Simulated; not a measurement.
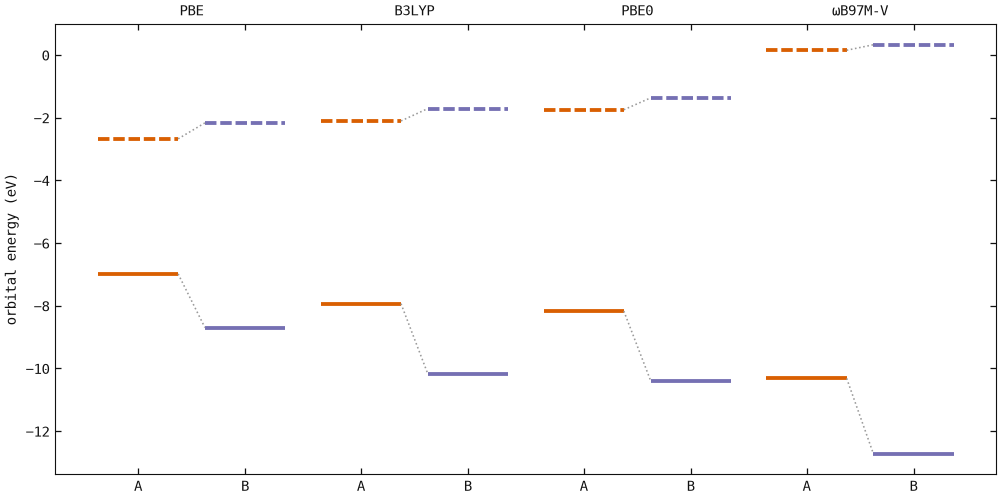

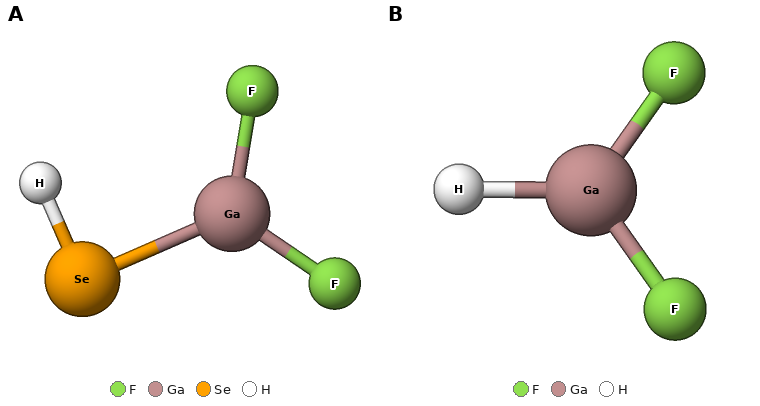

One change: A, GaHSeF₂ (SMILES [F][Ga]([F])[SeH]), becomes B, GaHF₂ (SMILES [F][GaH][F]). SeH on Ga is replaced by H. HOMO (solid) and LUMO (dashed) computed in def2-TZVPP at PBE0-D4/def2-TZVP geometries, both minima by their frequencies, gas phase. Empty levels above zero depend strongly on the basis.

### What does the change do to HOMO and LUMO?

PBE: the HOMO falls by 1.71 eV, the LUMO rises by 0.51 eV, and the separation goes from 4.31 to 6.53 eV. B3LYP: the HOMO falls by 2.23 eV, the LUMO rises by 0.39 eV, and the separation goes from 5.83 to 8.46 eV. PBE0: the HOMO falls by 2.22 eV, the LUMO rises by 0.38 eV, and the separation goes from 6.42 to 9.02 eV. ωB97M-V: the HOMO falls by 2.41 eV, the LUMO rises by 0.18 eV, and the separation goes from 10.47 to 13.05 eV.

### Do the functionals agree on the effect?

They agree on the direction for both levels; the HOMO shift lies between −2.41 and −1.71 eV and the LUMO shift between 0.18 and 0.51 eV, while the separations themselves differ by up to 6.5 eV between functionals.
